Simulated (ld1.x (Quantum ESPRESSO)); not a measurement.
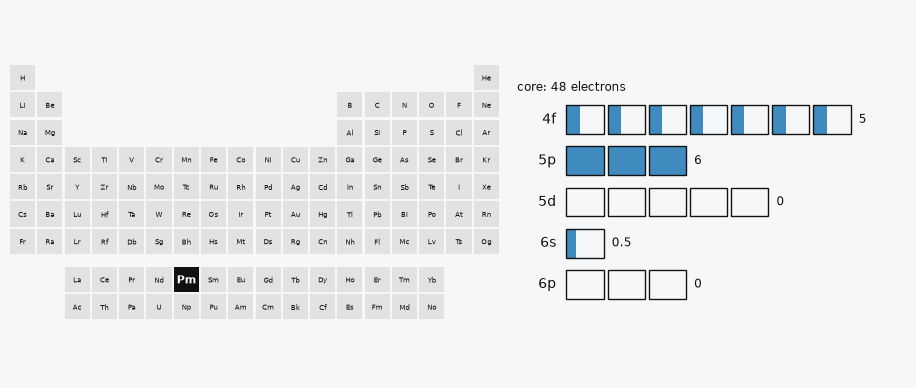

Left, the place of promethium in the periodic table; right, the valence shells of the reference configuration: a box for each of the 2l + 1 orbitals, shaded by the share of the shell that is filled, with the electron count at the right.

## Pseudopotential generation for Pm (part 1 of 2)

System: promethium (Pm, Z = 61), core [Kr] 4d10 5s2, reference valence 4f5 5p6 5d0 6s0.5 6p0 (an ion of charge +1.5), valence charge 13.
Method: TM semilocal potential, PBE, scalar-relativistic, made with ld1.x (Quantum ESPRESSO) 7.5.

## The input
```
 &input
   title='Pm', zed=61., rel=1, dft='PBE', iswitch=3,
   config='[Xe] 4f5 5d0 6s0.5 6p0',
   nld=4, rlderiv=3.55, eminld=-4.0, emaxld=5.0, deld=0.02
 /
 &inputp
   pseudotype=1, tm=.true., lloc=2,
   nlcc=.true., new_core_ps=.true., rcore=0.65,
   file_pseudopw='Pm.pp', file_wfcaegen='ae.wfc', file_wfcncgen='nc.wfc'
 /
4
6S  1  0   0.50   0.00  2.75  2.75  0.0
5P  2  1   6.00   0.00  2.88  2.88  0.0
4F  4  3   5.00   0.00  0.90  0.90  0.0
5D  3  2   0.00   0.00  3.25  3.25  0.0
 &test
   configts(1)='4f5 5p6 5d0 6s0.5 6p0'
 /
```

## Input of the test run
```
 &input
   title='Pm', zed=61., rel=1, dft='PBE', iswitch=2,
   config='[Xe] 4f5 5d0 6s0.5 6p0'
 /
 &test
   file_pseudo='Pm.pp', nconf=8,
   configts(1)='4f5 5p6 5d0 6s0.5 6p0',
   configts(2)='4f5 5p6 5d0 6s2 6p0',
   configts(3)='4f5 5p6 5d0 6s1 6p0',
   configts(4)='4f5 5p6 5d0 6s0 6p0',
   configts(5)='4f5 5p6 5d1 6s0 6p0',
   configts(6)='4f5 5p6 5d0 6s1 6p1',
   configts(7)='4f5 5p6 5d0 6s1.5 6p0',
   configts(8)='4f5 5p6 5d1 6s1 6p0'
 /
```

Hardware: 1 CPU thread, shared host.

Launched with:
```bash
ld1.x < Pm.in > Pm.out
```

## The program's output
```
     Program LD1 v.7.5
     --------------------------- All-electron run ----------------------------

     Pm
     scalar relativistic calculation

     atomic number is 61.00
     dft =PBE   lsd =0 sic =0 latt =0  beta=0.20 tr2=1.0E-14
     Exchange-correlation= PBE
                           (   1   4   3   4   0   0   0)
     mesh =1259 r(mesh) = 100.89962 a.u. xmin = -7.00 dx = 0.01250
     1 Ry =  13.60569312 eV, c = 137.03599908

     n l     nl                  e(Ry)          e(Ha)          e(eV)
     1 0     1S 1( 2.00)     -3309.9365     -1654.9683    -45033.9805
     2 0     2S 1( 2.00)      -538.7299      -269.3650     -7329.7938
     2 1     2P 1( 6.00)      -481.1479      -240.5739     -6546.3506
     3 0     3S 1( 2.00)      -118.0155       -59.0078     -1605.6827
     3 1     3P 1( 6.00)       -99.9377       -49.9689     -1359.7218
     4 0     4S 1( 2.00)       -24.0170       -12.0085      -326.7677
     4 1     4P 1( 6.00)       -18.0865        -9.0432      -246.0791
     3 2     3D 1(10.00)       -75.1726       -37.5863     -1022.7750
     5 0     5S 1( 2.00)        -3.7761        -1.8881       -51.3768
     5 1     5P 1( 6.00)        -2.3621        -1.1810       -32.1380
     4 2     4D 1(10.00)        -9.7131        -4.8565      -132.1530
     4 3     4F 1( 5.00)        -0.8492        -0.4246       -11.5544
     5 2     5D 1( 0.00)        -0.7602        -0.3801       -10.3432
     6 0     6S 1( 0.50)        -0.8028        -0.4014       -10.9220
     6 1     6P 1( 0.00)        -0.5535        -0.2767        -7.5305

     final scf error:  9.5E-15 reached in  29 iterations

     Etot =  -20040.354906 Ry,  -10020.177453 Ha, -272662.918933 eV

     Ekin =   21376.526507 Ry,   10688.263253 Ha,  290842.459685 eV
     Encl =  -48688.801253 Ry,  -24344.400627 Ha, -662444.888378 eV
     Eh   =    7728.768176 Ry,    3864.384088 Ha,  105155.248016 eV
     Exc  =    -456.848335 Ry,    -228.424168 Ha,   -6215.738256 eV

     normalization and overlap integrals

     s(1S/1S) =  1.000000  <r> =   0.0232  <r2> =    0.0007  r(max) =   0.0148
     s(2S/2S) =  1.000000  <r> =   0.0990  <r2> =    0.0116  r(max) =   0.0843
     s(2P/2P) =  1.000000  <r> =   0.0871  <r2> =    0.0093  r(max) =   0.0673
     s(3S/3S) =  1.000000  <r> =   0.2605  <r2> =    0.0775  r(max) =   0.2379
     s(3P/3P) =  1.000000  <r> =   0.2588  <r2> =    0.0776  r(max) =   0.2350
     s(4S/4S) =  1.000000  <r> =   0.5929  <r2> =    0.3967  r(max) =   0.5497
     s(4P/4P) =  1.000000  <r> =   0.6278  <r2> =    0.4482  r(max) =   0.5779
     s(3D/3D) =  1.000000  <r> =   0.2362  <r2> =    0.0657  r(max) =   0.1924
     s(5S/5S) =  1.000000  <r> =   1.4395  <r2> =    2.3304  r(max) =   1.2861
     s(5P/5P) =  1.000000  <r> =   1.6848  <r2> =    3.2211  r(max) =   1.4574
     s(4D/4D) =  1.000000  <r> =   0.6884  <r2> =    0.5500  r(max) =   0.6000
     s(4F/4F) =  1.000000  <r> =   1.0438  <r2> =    1.4935  r(max) =   0.6387
     s(5D/5D) =  1.000000  <r> =   2.7026  <r2> =    8.6102  r(max) =   2.0941
     s(6S/6S) =  1.000000  <r> =   3.7984  <r2> =   16.1558  r(max) =   3.3674
     s(6P/6P) =  1.000000  <r> =   4.7244  <r2> =   24.9768  r(max) =   4.2170

     ------------------------ End of All-electron run ------------------------

     --------------------- Generating NC pseudopotential ---------------------

      Generating local pot.: lloc=2, matching radius rcloc =   3.2500

      Computing core charge for nlcc:

       r > 0.65 : true rho core
      Core charge pseudized with two Bessel functions
      Integrated core pseudo-charge :  26.11

      Wfc   6S  rcut= 2.757  Using Troullier-Martins method

      Wfc   5P  rcut= 2.898  Using Troullier-Martins method

      Wfc   4F  rcut= 0.895  Using Troullier-Martins method

     ------------------- End of pseudopotential generation -------------------

     --------------------------- All-electron run ----------------------------

     Pm
     scalar relativistic calculation

     atomic number is 61.00
     dft =PBE   lsd =0 sic =0 latt =0  beta=0.20 tr2=1.0E-14
     Exchange-correlation= PBE
                           (   1   4   3   4   0   0   0)
     mesh =1259 r(mesh) = 100.89962 a.u. xmin = -7.00 dx = 0.01250
     1 Ry =  13.60569312 eV, c = 137.03599908

     n l     nl                  e(Ry)          e(Ha)          e(eV)
     1 0     1S 1( 2.00)     -3309.9365     -1654.9683    -45033.9805
     2 0     2S 1( 2.00)      -538.7299      -269.3650     -7329.7938
     2 1     2P 1( 6.00)      -481.1479      -240.5739     -6546.3506
     3 0     3S 1( 2.00)      -118.0155       -59.0078     -1605.6827
     3 1     3P 1( 6.00)       -99.9377       -49.9689     -1359.7218
     4 0     4S 1( 2.00)       -24.0170       -12.0085      -326.7677
     4 1     4P 1( 6.00)       -18.0865        -9.0432      -246.0791
     3 2     3D 1(10.00)       -75.1726       -37.5863     -1022.7750
     5 0     5S 1( 2.00)        -3.7761        -1.8881       -51.3768
     5 1     5P 1( 6.00)        -2.3621        -1.1810       -32.1380
     4 2     4D 1(10.00)        -9.7131        -4.8565      -132.1530
     4 3     4F 1( 5.00)        -0.8492        -0.4246       -11.5544
     5 2     5D 1( 0.00)        -0.7602        -0.3801       -10.3432
     6 0     6S 1( 0.50)        -0.8028        -0.4014       -10.9220
     6 1     6P 1( 0.00)        -0.5535        -0.2767        -7.5305

     final scf error:  9.5E-15 reached in  29 iterations

     Etot =  -20040.354906 Ry,  -10020.177453 Ha, -272662.918933 eV

     Ekin =   21376.526507 Ry,   10688.263253 Ha,  290842.459685 eV
     Encl =  -48688.801253 Ry,  -24344.400627 Ha, -662444.888378 eV
     Eh   =    7728.768176 Ry,    3864.384088 Ha,  105155.248016 eV
     Exc  =    -456.848335 Ry,    -228.424168 Ha,   -6215.738256 eV

     normalization and overlap integrals

     s(1S/1S) =  1.000000  <r> =   0.0232  <r2> =    0.0007  r(max) =   0.0148
     s(2S/2S) =  1.000000  <r> =   0.0990  <r2> =    0.0116  r(max) =   0.0843
     s(2P/2P) =  1.000000  <r> =   0.0871  <r2> =    0.0093  r(max) =   0.0673
     s(3S/3S) =  1.000000  <r> =   0.2605  <r2> =    0.0775  r(max) =   0.2379
     s(3P/3P) =  1.000000  <r> =   0.2588  <r2> =    0.0776  r(max) =   0.2350
     s(4S/4S) =  1.000000  <r> =   0.5929  <r2> =    0.3967  r(max) =   0.5497
     s(4P/4P) =  1.000000  <r> =   0.6278  <r2> =    0.4482  r(max) =   0.5779
     s(3D/3D) =  1.000000  <r> =   0.2362  <r2> =    0.0657  r(max) =   0.1924
     s(5S/5S) =  1.000000  <r> =   1.4395  <r2> =    2.3304  r(max) =   1.2861
     s(5P/5P) =  1.000000  <r> =   1.6848  <r2> =    3.2211  r(max) =   1.4574
     s(4D/4D) =  1.000000  <r> =   0.6884  <r2> =    0.5500  r(max) =   0.6000
     s(4F/4F) =  1.000000  <r> =   1.0438  <r2> =    1.4935  r(max) =   0.6387
     s(5D/5D) =  1.000000  <r> =   2.7026  <r2> =    8.6102  r(max) =   2.0941
     s(6S/6S) =  1.000000  <r> =   3.7984  <r2> =   16.1558  r(max) =   3.3674
     s(6P/6P) =  1.000000  <r> =   4.7244  <r2> =   24.9768  r(max) =   4.2170

     ------------------------ End of All-electron run ------------------------

     Computing logarithmic derivative in   3.56226

       Warning: n=3, l=1 expected 1 nodes, found 0
       Setting wfc to zero for this iteration
       (This warning will only be printed once per wavefunction)

     Computing logarithmic derivative in   3.56226
     Computing the partial wave expansion
     R is outside the sphere for l=    0 j= 0.00
     R is outside the sphere for l=    1 j= 0.00
       no projector for channel:   2
     R is outside the sphere for l=    3 j= 0.00

     ---------------------- Testing the pseudopotential ----------------------

     Pm
     scalar relativistic calculation

     atomic number is 61.00   valence charge is 13.00
     dft =PBE   lsd =0 sic =0 latt =0  beta=0.20 tr2=1.0E-14
     mesh =1259 r(mesh) = 100.89962 xmin = -7.00 dx = 0.01250

     n l     nl             e AE (Ry)        e PS (Ry)    De AE-PS (Ry)
     4 3     4F   1( 5.00)       -0.84924       -0.84896       -0.00027
     2 1     5P   1( 6.00)       -2.36210       -2.36210       -0.00000
     3 2     5D   1( 0.00)       -0.76021       -0.76021        0.00000
     1 0     6S   1( 0.50)       -0.80275       -0.80275       -0.00000
     3 1     6P   1( 0.00)       -0.55348       -0.16604       -0.38744  !

     eps = 1.1E-16  iter =  7

     Etot =  -20040.354906 Ry,  -10020.177453 Ha, -272662.918933 eV
     Etotps =  -181.514844 Ry,     -90.757422 Ha,   -2469.635262 eV

     Ekin =     150.282959 Ry,      75.141479 Ha,    2044.703818 eV
     Encl =    -196.214023 Ry,     -98.107012 Ha,   -2669.627787 eV
     Ehrt =      83.061185 Ry,      41.530593 Ha,    1130.104997 eV
     Ecxc =    -103.424963 Ry,     -51.712482 Ha,   -1407.168309 eV
     (Ecc =     -81.407651 Ry,     -40.703825 Ha,   -1107.607516 eV)
     Epseu=    -115.220001 Ry,     -57.610001 Ha,   -1567.647980 eV

     ---------------------- End of pseudopotential test ----------------------
```

## Output of the test run (extracts)
```
     ---------------------- Testing the pseudopotential ----------------------

     Pm
     scalar relativistic calculation

     atomic number is 61.00   valence charge is 13.00
     dft =PBE   lsd =0 sic =0 latt =0  beta=0.20 tr2=1.0E-14
     mesh =1259 r(mesh) = 100.89962 xmin = -7.00 dx = 0.01250

     n l     nl             e AE (Ry)        e PS (Ry)    De AE-PS (Ry)
     4 3     4F   1( 5.00)       -0.84924       -0.84896       -0.00027
     2 1     5P   1( 6.00)       -2.36210       -2.36210       -0.00000
     3 2     5D   1( 0.00)       -0.76021       -0.76021        0.00000
     1 0     6S   1( 0.50)       -0.80275       -0.80275       -0.00000
     3 1     6P   1( 0.00)       -0.55348       -0.16604       -0.38744  !

     eps = 4.1E-15  iter = 18

     Etot =  -20040.354906 Ry,  -10020.177453 Ha, -272662.918933 eV
     Etotps =  -181.514843 Ry,     -90.757421 Ha,   -2469.635247 eV

     Ekin =     150.097388 Ry,      75.048694 Ha,    2042.179000 eV
     Encl =    -196.214023 Ry,     -98.107012 Ha,   -2669.627787 eV
     Ehrt =      83.061185 Ry,      41.530593 Ha,    1130.104998 eV
     Ecxc =    -103.424963 Ry,     -51.712482 Ha,   -1407.168311 eV
     (Ecc =     -81.407651 Ry,     -40.703825 Ha,   -1107.607516 eV)
     Epseu=    -115.034430 Ry,     -57.517215 Ha,   -1565.123146 eV

     ---------------------- End of pseudopotential test ----------------------

     ---------------------- Testing the pseudopotential ----------------------

     Pm
     scalar relativistic calculation

     atomic number is 61.00   valence charge is 13.00
     dft =PBE   lsd =0 sic =0 latt =0  beta=0.20 tr2=1.0E-14
     mesh =1259 r(mesh) = 100.89962 xmin = -7.00 dx = 0.01250

     n l     nl             e AE (Ry)        e PS (Ry)    De AE-PS (Ry)
     4 3     4F   1( 5.00)       -0.15819       -0.16831        0.01013  !
     2 1     5P   1( 6.00)       -1.66629       -1.67229        0.00601  !
     3 2     5D   1( 0.00)       -0.13249       -0.13409        0.00160
     1 0     6S   1( 2.00)       -0.26032       -0.26133        0.00100
     3 1     6P   1( 0.00)       -0.08965       -0.08965        0.00000

     eps = 6.1E-15  iter = 19

     Etot =  -20041.139296 Ry,  -10020.569648 Ha, -272673.591103 eV
     Etotps =  -182.300332 Ry,     -91.150166 Ha,   -2480.322377 eV
     dEtot_ae =      -0.784390 Ry
     dEtot_ps =      -0.785490 Ry,   Delta E=       0.001100 Ry

     Ekin =     149.521729 Ry,      74.760865 Ha,    2034.346763 eV
     Encl =    -205.181238 Ry,    -102.590619 Ha,   -2791.632963 eV
     Ehrt =      91.395002 Ry,      45.697501 Ha,    1243.492357 eV
     Ecxc =    -103.805290 Ry,     -51.902645 Ha,   -1412.342914 eV
     (Ecc =     -81.407651 Ry,     -40.703825 Ha,   -1107.607516 eV)
     Epseu=    -114.230536 Ry,     -57.115268 Ha,   -1554.185620 eV

     ---------------------- End of pseudopotential test ----------------------

     ---------------------- Testing the pseudopotential ----------------------

     Pm
     scalar relativistic calculation

     atomic number is 61.00   valence charge is 13.00
     dft =PBE   lsd =0 sic =0 latt =0  beta=0.20 tr2=1.0E-14
     mesh =1259 r(mesh) = 100.89962 xmin = -7.00 dx = 0.01250

     n l     nl             e AE (Ry)        e PS (Ry)    De AE-PS (Ry)
     4 3     4F   1( 5.00)       -0.59916       -0.60308        0.00392
     2 1     5P   1( 6.00)       -2.11112       -2.11342        0.00230
     3 2     5D   1( 0.00)       -0.53395       -0.53468        0.00072
     1 0     6S   1( 1.00)       -0.61079       -0.61112        0.00033
     3 1     6P   1( 0.00)       -0.38764       -0.11629       -0.27135  !

     eps = 7.8E-15  iter = 17

     Etot =  -20040.707645 Ry,  -10020.353822 Ha, -272667.718180 eV
     Etotps =  -181.867764 Ry,     -90.933882 Ha,   -2474.436986 eV
     dEtot_ae =      -0.352738 Ry
     dEtot_ps =      -0.352921 Ry,   Delta E=       0.000183 Ry

     Ekin =     149.864335 Ry,      74.932168 Ha,    2039.008154 eV
     Encl =    -199.459682 Ry,     -99.729841 Ha,   -2713.787224 eV
     Ehrt =      85.967253 Ry,      42.983627 Ha,    1169.644068 eV
     Ecxc =    -103.554459 Ry,     -51.777230 Ha,   -1408.930197 eV
     (Ecc =     -81.407651 Ry,     -40.703825 Ha,   -1107.607516 eV)
     Epseu=    -114.685211 Ry,     -57.342605 Ha,   -1560.371786 eV

     ---------------------- End of pseudopotential test ----------------------

     ---------------------- Testing the pseudopotential ----------------------

     Pm
     scalar relativistic calculation

     atomic number is 61.00   valence charge is 13.00
     dft =PBE   lsd =0 sic =0 latt =0  beta=0.20 tr2=1.0E-14
     mesh =1259 r(mesh) = 100.89962 xmin = -7.00 dx = 0.01250

     n l     nl             e AE (Ry)        e PS (Ry)    De AE-PS (Ry)
     4 3     4F   1( 5.00)       -1.11651       -1.11286       -0.00365
     2 1     5P   1( 6.00)       -2.62929       -2.62797       -0.00131
     3 2     5D   1( 0.00)       -0.99993       -0.99991       -0.00002
     1 0     6S   1( 0.00)       -0.99884       -0.99950        0.00066
     3 1     6P   1( 0.00)       -0.71435       -0.21431       -0.50005  !

     eps = 2.6E-15  iter = 21

     Etot =  -20039.903542 Ry,  -10019.951771 Ha, -272656.777801 eV
     Etotps =  -181.063256 Ry,     -90.531628 Ha,   -2463.491091 eV
     dEtot_ae =       0.451365 Ry
     dEtot_ps =       0.451587 Ry,   Delta E=      -0.000222 Ry

     Ekin =     150.405749 Ry,      75.202875 Ha,    2046.374465 eV
     Encl =    -192.722524 Ry,     -96.361262 Ha,   -2622.123525 eV
     Ehrt =      80.058668 Ry,      40.029334 Ha,    1089.253671 eV
     Ecxc =    -103.293995 Ry,     -51.646997 Ha,   -1405.386393 eV
     (Ecc =     -81.407651 Ry,     -40.703825 Ha,   -1107.607516 eV)
     Epseu=    -115.511154 Ry,     -57.755577 Ha,   -1571.609310 eV

     ---------------------- End of pseudopotential test ----------------------

     ---------------------- Testing the pseudopotential ----------------------

     Pm
     scalar relativistic calculation

     atomic number is 61.00   valence charge is 13.00
     dft =PBE   lsd =0 sic =0 latt =0  beta=0.20 tr2=1.0E-14
     mesh =1259 r(mesh) = 100.89962 xmin = -7.00 dx = 0.01250

     n l     nl             e AE (Ry)        e PS (Ry)    De AE-PS (Ry)
     4 3     4F   1( 5.00)       -0.47134       -0.47296        0.00163
     2 1     5P   1( 6.00)       -1.98429       -1.98240       -0.00188
     3 2     5D   1( 1.00)       -0.44736       -0.44634       -0.00102
     1 0     6S   1( 0.00)       -0.55164       -0.55254        0.00090
     3 1     6P   1( 0.00)       -0.34411       -0.10323       -0.24087  !

     eps = 6.1E-15  iter = 19

     Etot =  -20040.616796 Ry,  -10020.308398 Ha, -272666.482122 eV
     Etotps =  -181.776042 Ry,     -90.888021 Ha,   -2473.189040 eV
     dEtot_ae =      -0.261890 Ry
     dEtot_ps =      -0.261199 Ry,   Delta E=      -0.000691 Ry

     Ekin =     150.181252 Ry,      75.090626 Ha,    2043.320030 eV
     Encl =    -201.438323 Ry,    -100.719161 Ha,   -2740.708002 eV
     Ehrt =      87.540418 Ry,      43.770209 Ha,    1191.048068 eV
     Ecxc =    -103.697270 Ry,     -51.848635 Ha,   -1410.873237 eV
     (Ecc =     -81.407651 Ry,     -40.703825 Ha,   -1107.607516 eV)
     Epseu=    -114.362119 Ry,     -57.181060 Ha,   -1555.975898 eV

     ---------------------- End of pseudopotential test ----------------------

     ---------------------- Testing the pseudopotential ----------------------

     Pm
     scalar relativistic calculation

     atomic number is 61.00   valence charge is 13.00
     dft =PBE   lsd =0 sic =0 latt =0  beta=0.20 tr2=1.0E-14
     mesh =1259 r(mesh) = 100.89962 xmin = -7.00 dx = 0.01250

     n l     nl             e AE (Ry)        e PS (Ry)    De AE-PS (Ry)
     4 3     4F   1( 5.00)       -0.24844       -0.91578        0.66734  !
     2 1     5P   1( 6.00)       -1.75910       -2.43458        0.67548  !
     3 2     5D   1( 0.00)       -0.20158       -0.26206        0.06047  !
     1 0     6S   1( 1.00)       -0.31078       -0.00000       -0.31078  !
     3 1     6P   1( 1.00)       -0.13099       -0.00731       -0.12368  !

     eps = 9.9E-15  iter = 58

     Etot =  -20040.964074 Ry,  -10020.482037 Ha, -272671.207083 eV
     Etotps =  -181.112817 Ry,     -90.556408 Ha,   -2464.165404 eV
     dEtot_ae =      -0.609168 Ry
     dEtot_ps =       0.402026 Ry,   Delta E=      -1.011194 Ry

     Ekin =     150.258231 Ry,      75.129115 Ha,    2044.367376 eV
     Encl =    -195.291228 Ry,     -97.645614 Ha,   -2657.072513 eV
     Ehrt =      82.276544 Ry,      41.138272 Ha,    1119.429406 eV
     Ecxc =    -103.405385 Ry,     -51.702692 Ha,   -1406.901931 eV
     (Ecc =     -81.407651 Ry,     -40.703825 Ha,   -1107.607516 eV)
     Epseu=    -114.950979 Ry,     -57.475489 Ha,   -1563.987741 eV

     ---------------------- End of pseudopotential test ----------------------

     ---------------------- Testing the pseudopotential ----------------------

     Pm
     scalar relativistic calculation

     atomic number is 61.00   valence charge is 13.00
     dft =PBE   lsd =0 sic =0 latt =0  beta=0.20 tr2=1.0E-14
     mesh =1259 r(mesh) = 100.89962 xmin = -7.00 dx = 0.01250

     n l     nl             e AE (Ry)        e PS (Ry)    De AE-PS (Ry)
     4 3     4F   1( 5.00)       -0.36809       -0.37569        0.00760  !
     2 1     5P   1( 6.00)       -1.87832       -1.88282        0.00450
     3 2     5D   1( 0.00)       -0.32406       -0.32544        0.00138
     1 0     6S   1( 1.50)       -0.42999       -0.43078        0.00079
     3 1     6P   1( 0.00)       -0.23267       -0.23267        0.00000

     eps = 9.1E-15  iter = 25

     Etot =  -20040.967306 Ry,  -10020.483653 Ha, -272671.251051 eV
     Etotps =  -182.127812 Ry,     -91.063906 Ha,   -2477.975125 eV
     dEtot_ae =      -0.612399 Ry
     dEtot_ps =      -0.612970 Ry,   Delta E=       0.000570 Ry

     Ekin =     149.677295 Ry,      74.838647 Ha,    2036.463341 eV
     Encl =    -202.454950 Ry,    -101.227475 Ha,   -2754.539921 eV
     Ehrt =      88.756524 Ry,      44.378262 Ha,    1207.594028 eV
     Ecxc =    -103.682133 Ry,     -51.841067 Ha,   -1410.667288 eV
     (Ecc =     -81.407651 Ry,     -40.703825 Ha,   -1107.607516 eV)
     Epseu=    -114.424548 Ry,     -57.212274 Ha,   -1556.825286 eV

     ---------------------- End of pseudopotential test ----------------------

     ---------------------- Testing the pseudopotential ----------------------

     Pm
     scalar relativistic calculation

     atomic number is 61.00   valence charge is 13.00
     dft =PBE   lsd =0 sic =0 latt =0  beta=0.20 tr2=1.0E-14
     mesh =1259 r(mesh) = 100.89962 xmin = -7.00 dx = 0.01250

     n l     nl             e AE (Ry)        e PS (Ry)    De AE-PS (Ry)
     4 3     4F   1( 5.00)       -0.08121       -0.08795        0.00674  !
     2 1     5P   1( 6.00)       -1.58756       -1.58918        0.00161
     3 2     5D   1( 1.00)       -0.08851       -0.08844       -0.00006
     1 0     6S   1( 1.00)       -0.23184       -0.23304        0.00120
     3 1     6P   1( 0.00)       -0.07681       -0.07681        0.00000

     eps = 7.5E-15  iter = 19

     Etot =  -20041.002962 Ry,  -10020.501481 Ha, -272671.736179 eV
     Etotps =  -182.163428 Ry,     -91.081714 Ha,   -2478.459702 eV
     dEtot_ae =      -0.648056 Ry
     dEtot_ps =      -0.648585 Ry,   Delta E=       0.000530 Ry

     Ekin =     149.679995 Ry,      74.839998 Ha,    2036.500079 eV
     Encl =    -206.456576 Ry,    -103.228288 Ha,   -2808.984818 eV
     Ehrt =      92.395480 Ry,      46.197740 Ha,    1257.104545 eV
     Ecxc =    -103.875223 Ry,     -51.937611 Ha,   -1413.294407 eV
     (Ecc =     -81.407651 Ry,     -40.703825 Ha,   -1107.607516 eV)
     Epseu=    -113.907104 Ry,     -56.953552 Ha,   -1549.785102 eV

     ---------------------- End of pseudopotential test ----------------------
```

(Continued in part 2.) Outcome of the run: generated, with a spurious state above the valence levels; the Bessel test doesn't meet the 4f level; ld1.x warns of wrong node counts.

Cost: the run behind this took 1.8 s (wall time) on one thread (processor not recorded).
